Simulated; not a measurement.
# Electron bands of 1T-SnS₂ bilayer

1T-SnS₂ bilayer, with a = 3.666 Å in the plane. The plot shows bands calculated with the PBE functional (a plane-wave cutoff of 420 eV and 18 × 18 × 1 k-points). Zero is the top of the valence band.

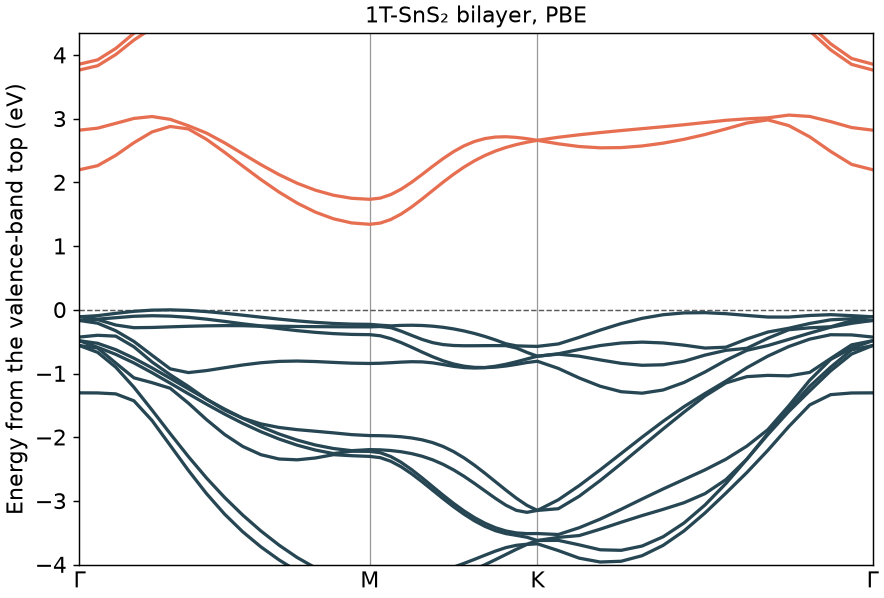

On the lines shown, the highest filled state is between Γ and M (about 31 % of the way from Γ), the lowest empty one at M. That makes an indirect gap of 1.34 eV. Vertical transitions start at 1.57 eV, at M. PBE as a rule gives too small a gap, so the measured one is probably larger. Spin–orbit coupling is left out.

```
point  highest filled (eV)  lowest empty (eV)  difference (eV)
    Γ                −0.11               2.20             2.31
    M                −0.23               1.34             1.57
    K                −0.57               2.66             3.24
```

Cost of the run (SCF, bands and DOS, PBE-D3(BJ), SnS2, 6 atoms, k-mesh 18×18×1, cutoff 420 eV): 29 s of wall time on 4 threads of Arm Neoverse V1, shared host.
